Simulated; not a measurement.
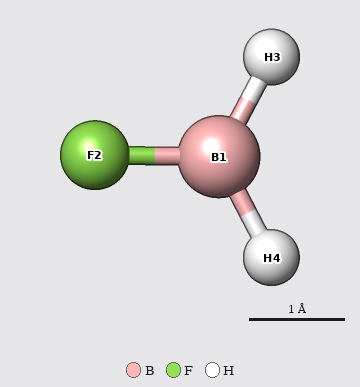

**Figure 1.** The starting structure (ball-and-stick view, seen at a tilt; atoms are numbered from 1 in the order of the input). Bond lengths as drawn: B–F 1.32 Å and B–H 1.20 Å.

**BH$_{2}$F (charge +1): geometry relaxation**

BH$_{2}$F, charge +1, multiplicity 2, computed with r2SCAN/def2-SVP, UKS.

The geometry comes from this level: PBE0-D4/def2-TZVP. Figures and captions count atoms from 1; the log counts them from 0 in places.

The input:
```yaml
crystal:
  periodic: [false, false, false]
  atoms:
    - {symbol: B, position_ang: [-0.027300, -0.004000, -0.030800]}
    - {symbol: F, position_ang: [1.061200, -0.296700, 0.649900]}
    - {symbol: H, position_ang: [-1.012500, -0.649100, 0.186200]}
    - {symbol: H, position_ang: [0.034200, 0.889600, -0.825600]}
basis:
  gaussian:
    orbitals: def2-SVP
relax: {}
total_charge: 1
hamiltonian:
  xc: r2scan
magnetization:
  spin_polarized: true
  initial_magnetization: 1
```

Run on 1 thread of Arm Neoverse V1, 112 GiB of memory available, shared host.

Launched with:
```bash
dft run job.yaml --threads 1 --pin off --max-ram 3480MiB --events-out events.jsonl --progress --plain --runs-dir runs
```

The program's output:
```
The last accepted step is kept in runs//last_step.txt (removed where the run ends without a failure and the disk answers)
Functional definition: r2SCAN
  name "r2SCAN"
  parameter k0 = 0.174
  parameter k1 = 0.065
  parameter a1 = 4.9479
  exchange = r2scan_x(k0 = k0, k1 = k1, a1 = a1)
  correlation = r2scan_c
418 factors; their error is unknown
mean field evaluation 1: about -3399.6082 eV, gradient 5.6e1 eV
mean field evaluation 2: about -3309.8210 eV, gradient 1.5e2 eV
mean field evaluation 4: about -3409.6978 eV, gradient 6.7e0 eV
mean field evaluation 8: about -3409.8759 eV, gradient 7.5e-2 eV
mean field -3409.87587870 eV, -125.3106272452 hartree, gradient 2.9e-5 eV, S^2 0.757365; 0 other end points of the search recorded, 0 dependent functions left out
the calculation of the forces begins
reference -3409.87588666 eV, -125.3106275377 hartree; 8, 7 occupied and 30, 31 virtual orbitals, 418 factors
relax step   1: F+E_penalty+E_count = -3409.87587870 eV  Δ(F+E_penalty+E_count) = +0.000e0 eV  max|allowed force component| = 4.567e0 eV/Å  Δτ_max = 0.0000 Å  (27 SCF iters, accepted)
these checks for a lower state are left out or cut short: starts, cluster_reference, orbital_swaps, neighbouring_geometries, increment
418 factors; their error is unknown
mean field evaluation 16: about -3410.1300 eV, gradient 2.7e0 eV
mean field -3410.17479834 eV, -125.3216123394 hartree, gradient 2.1e-5 eV, S^2 0.758403; 0 other end points of the search recorded, 0 dependent functions left out
the calculation of the forces begins
reference -3410.17480639 eV, -125.3216126352 hartree; 8, 7 occupied and 30, 31 virtual orbitals, 418 factors
relax step   2: F+E_penalty+E_count = -3410.17479834 eV  Δ(F+E_penalty+E_count) = -2.989e-1 eV  max|allowed force component| = 2.562e0 eV/Å  Δτ_max = 0.0554 Å  (30 SCF iters, accepted)
these checks for a lower state are left out or cut short: starts, cluster_reference, orbital_swaps, neighbouring_geometries, increment
418 factors; their error is unknown
mean field -3410.32008510 eV, -125.3269515295 hartree, gradient 1.7e-5 eV, S^2 0.758793; 0 other end points of the search recorded, 0 dependent functions left out
the calculation of the forces begins
reference -3410.32009339 eV, -125.3269518340 hartree; 8, 7 occupied and 30, 31 virtual orbitals, 418 factors
relax step   3: F+E_penalty+E_count = -3410.32008510 eV  Δ(F+E_penalty+E_count) = -1.453e-1 eV  max|allowed force component| = 2.221e0 eV/Å  Δτ_max = 0.1402 Å  (33 SCF iters, accepted)
these checks for a lower state are left out or cut short: starts, cluster_reference, orbital_swaps, neighbouring_geometries, increment
418 factors; their error is unknown
mean field evaluation 32: about -3410.3943 eV, gradient 2.0e-2 eV
mean field -3410.38171523 eV, -125.3292163949 hartree, gradient 2.4e-5 eV, S^2 0.757585; 0 other end points of the search recorded, 0 dependent functions left out
the calculation of the forces begins
reference -3410.38172338 eV, -125.3292166945 hartree; 8, 7 occupied and 30, 31 virtual orbitals, 418 factors
relax step   4: F+E_penalty+E_count = -3410.38171523 eV  Δ(F+E_penalty+E_count) = -6.163e-2 eV  max|allowed force component| = 1.768e-1 eV/Å  Δτ_max = 0.0275 Å  (30 SCF iters, accepted)
these checks for a lower state are left out or cut short: starts, cluster_reference, orbital_swaps, neighbouring_geometries, increment
418 factors; their error is unknown
mean field -3410.38215721 eV, -125.3292326372 hartree, gradient 6.0e-5 eV, S^2 0.757563; 0 other end points of the search recorded, 0 dependent functions left out
the calculation of the forces begins
reference -3410.38216536 eV, -125.3292329368 hartree; 8, 7 occupied and 30, 31 virtual orbitals, 418 factors
relax step   5: F+E_penalty+E_count = -3410.38215721 eV  Δ(F+E_penalty+E_count) = -4.420e-4 eV  max|allowed force component| = 1.714e-1 eV/Å  Δτ_max = 0.0011 Å  (21 SCF iters, accepted)
these checks for a lower state are left out or cut short: starts, cluster_reference, orbital_swaps, neighbouring_geometries, increment
418 factors; their error is unknown
mean field -3410.36111002 eV, -125.3284591675 hartree, gradient 1.5e-5 eV, S^2 0.756769; 0 other end points of the search recorded, 0 dependent functions left out
the calculation of the forces begins
reference -3410.36111815 eV, -125.3284594664 hartree; 8, 7 occupied and 30, 31 virtual orbitals, 418 factors
relax step   6: F+E_penalty+E_count = -3410.36111002 eV  Δ(F+E_penalty+E_count) = +2.105e-2 eV  max|allowed force component| = 4.673e-1 eV/Å  Δτ_max = 0.0759 Å  (29 SCF iters, rejected (line search))
these checks for a lower state are left out or cut short: starts, cluster_reference, orbital_swaps, neighbouring_geometries, increment
418 factors; their error is unknown
mean field -3410.39050921 eV, -125.3295395679 hartree, gradient 2.2e-5 eV, S^2 0.756842; 0 other end points of the search recorded, 0 dependent functions left out
the calculation of the forces begins
reference -3410.39051734 eV, -125.3295398664 hartree; 8, 7 occupied and 30, 31 virtual orbitals, 418 factors
relax step   7: F+E_penalty+E_count = -3410.39050921 eV  Δ(F+E_penalty+E_count) = -8.352e-3 eV  max|allowed force component| = 2.870e-2 eV/Å  Δτ_max = 0.0379 Å  (29 SCF iters, accepted)
these checks for a lower state are left out or cut short: starts, cluster_reference, orbital_swaps, neighbouring_geometries, increment
418 factors; their error is unknown
mean field -3410.39083587 eV, -125.3295515721 hartree, gradient 7.6e-5 eV, S^2 0.756679; 0 other end points of the search recorded, 0 dependent functions left out
the calculation of the forces begins
reference -3410.39084398 eV, -125.3295518704 hartree; 8, 7 occupied and 30, 31 virtual orbitals, 418 factors
relax step   8: F+E_penalty+E_count = -3410.39083587 eV  Δ(F+E_penalty+E_count) = -3.267e-4 eV  max|allowed force component| = 9.316e-4 eV/Å  Δτ_max = 0.0094 Å  (28 SCF iters, accepted)
418 factors; their error is unknown
mean field evaluation 64: about -3320.4770 eV, gradient 1.4e2 eV
```

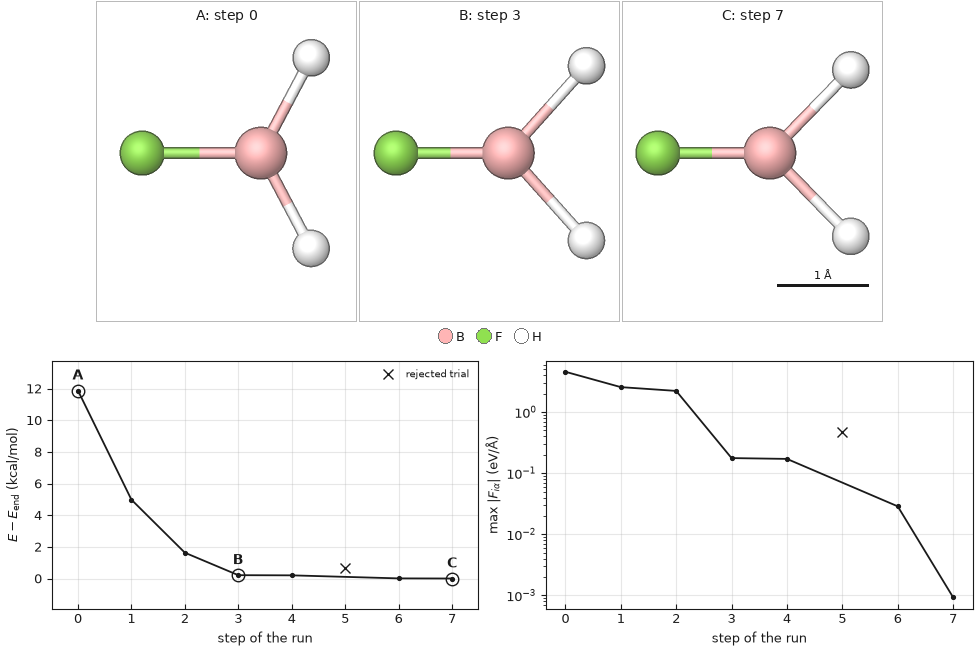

**Figure 2.** Frames of the relaxation (ball-and-stick view, seen at a tilt) above the curves, on which the letters mark them (the first geometry is step 0 here and step 1 in the log).

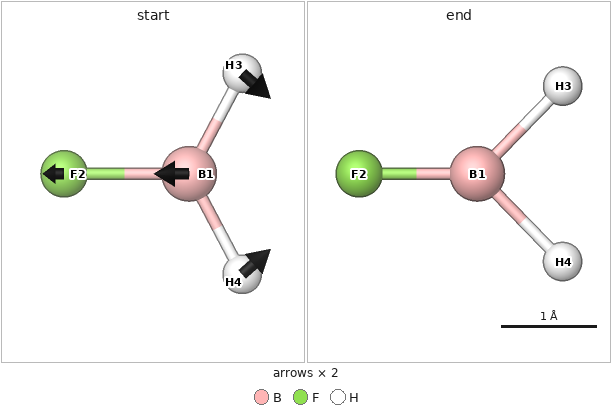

**Figure 3.** Before (left) and after (right) the relaxation, at one scale (ball-and-stick view, seen at a tilt). The black arrows give the displacements, magnified 2 times. The energy falls by 11.9 kcal/mol in 7 geometry steps. Largest force component: 4.6 eV/Å at the start, 0.00093 eV/Å at the end. The line search rejected the trial step at point 5 (counted from 0) and went back. The largest moves after the best rigid fit, 0.20 Å, are those of H3 and H4. By element the largest moves are H 0.20 Å, B 0.19 Å, F 0.11 Å. Among the contacts that change: B1–H3 1.197 → 1.289 Å, B1–F2 1.317 → 1.243 Å. Among the angles that change: H3–B1–H4 124.4° → 91.7°, F2–B1–H3 117.8° → 134.2°. (Atoms are counted from 1 in the order of the input.)

```
mean field -3410.39083587 eV, -125.3295515721 hartree, gradient 7.6e-5 eV, S^2 0.756679; 1 other end points of the search recorded, 0 dependent functions left out
the calculation of the forces begins
reference -3410.39084398 eV, -125.3295518704 hartree; 8, 7 occupied and 30, 31 virtual orbitals, 418 factors
Total energy: -3410.39084398 eV, -125.3295518704 hartree
Atom 0 at     0.128456    -0.046021     0.066342 Å, force     0.000779    -0.000162     0.000475 eV/Å
Atom 1 at     1.156314    -0.323833     0.707100 Å, force    -0.000060     0.000002    -0.000038 eV/Å
Atom 2 at    -1.071480    -0.516852     0.044809 Å, force    -0.000932    -0.000749     0.000324 eV/Å
Atom 3 at    -0.157691     0.826506    -0.838551 Å, force     0.000212     0.000909    -0.000760 eV/Å
Dipole moment:    -0.733926     0.198373    -0.457529 e Å
```

Trajectory as extended XYZ (Å, eV, eV/Å), 8 frames, from step=1 to step=8:
```
4
Properties=species:S:1:pos:R:3:forces:R:3 step=1 energy=-3409.87588
B    -0.0273   -0.0040   -0.0308    4.5673  -1.2279   2.8559
F     1.0612   -0.2967    0.6499   -2.2701   0.6105  -1.4196
H    -1.0125   -0.6491    0.1862   -1.7993  -0.6475  -0.0895
H     0.0342    0.8896   -0.8256   -0.4980   1.2649  -1.3468
4
Properties=species:S:1:pos:R:3:forces:R:3 step=2 energy=-3410.17480
B     0.0185   -0.0163   -0.0022    2.5618  -0.6887   1.6022
F     1.0773   -0.3010    0.6600   -1.2878   0.3462  -0.8054
H    -1.0496   -0.6498    0.1728   -0.7644  -0.0159  -0.2753
H     0.0094    0.9070   -0.8509   -0.5096   0.3584  -0.5215
4
Properties=species:S:1:pos:R:3:forces:R:3 step=3 energy=-3410.32008
B     0.1343   -0.0473    0.0705   -2.2208   0.5962  -1.3905
F     1.1400   -0.3180    0.6991    1.5356  -0.4128   0.9607
H    -1.1019   -0.5714    0.0811    0.6515   0.3623  -0.0837
H    -0.1169    0.8765   -0.8710    0.0337  -0.5458   0.5135
4
Properties=species:S:1:pos:R:3:forces:R:3 step=4 energy=-3410.38171
B     0.1163   -0.0447    0.0558   -0.0197   0.0235   0.0150
F     1.1437   -0.3180    0.7029   -0.0523   0.0066  -0.0439
H    -1.0818   -0.5539    0.0742    0.1460   0.1467  -0.0919
H    -0.1225    0.8564   -0.8532   -0.0740  -0.1768   0.1208
4
Properties=species:S:1:pos:R:3:forces:R:3 step=5 energy=-3410.38216
B     0.1165   -0.0447    0.0560   -0.0269   0.0252   0.0103
F     1.1438   -0.3181    0.7028   -0.0404   0.0035  -0.0364
H    -1.0815   -0.5530    0.0736    0.1405   0.1427  -0.0902
H    -0.1232    0.8557   -0.8527   -0.0731  -0.1714   0.1163
4
Properties=species:S:1:pos:R:3:forces:R:3 step=6 energy=-3410.36111 accepted=F
B     0.1091    0.0002    0.1167    0.3833  -0.4673  -0.3144
F     1.1655   -0.3437    0.6864   -0.3467   0.2535   0.0269
H    -1.0666   -0.5303    0.0302   -0.0035   0.1286   0.1295
H    -0.1525    0.8136   -0.8536   -0.0331   0.0852   0.1580
4
Properties=species:S:1:pos:R:3:forces:R:3 step=7 energy=-3410.39051
B     0.1258   -0.0457    0.0642    0.0186  -0.0018   0.0164
F     1.1538   -0.3227    0.7062   -0.0219   0.0046  -0.0157
H    -1.0733   -0.5240    0.0506    0.0202   0.0259  -0.0183
H    -0.1507    0.8322   -0.8413   -0.0169  -0.0287   0.0176
4
Properties=species:S:1:pos:R:3:forces:R:3 step=8 energy=-3410.39084
B     0.1285   -0.0460    0.0663    0.0008  -0.0002   0.0005
F     1.1563   -0.3238    0.7071   -0.0001   0.0000   0.0000
H    -1.0715   -0.5169    0.0448   -0.0009  -0.0007   0.0003
H    -0.1577    0.8265   -0.8386    0.0002   0.0009  -0.0008
```

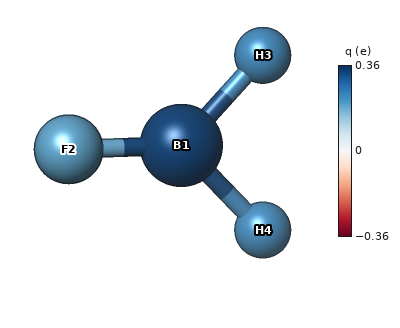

**Figure 4.** Mulliken charges, as the colour of each atom (ball-and-stick view, seen at a tilt; atoms are numbered from 1 in the order of the input). By element: B +0.34, F +0.18 and H +0.24 e.

Results in brief:

```csv
quantity,value
outcome,converged
total energy,−125.329552 hartree
basis functions,38
largest force,0.001 eV/Å
⟨S²⟩,0.757
SCF solution under orbital rotations,stable
wall time,14 s
peak memory,0.12 GiB
```
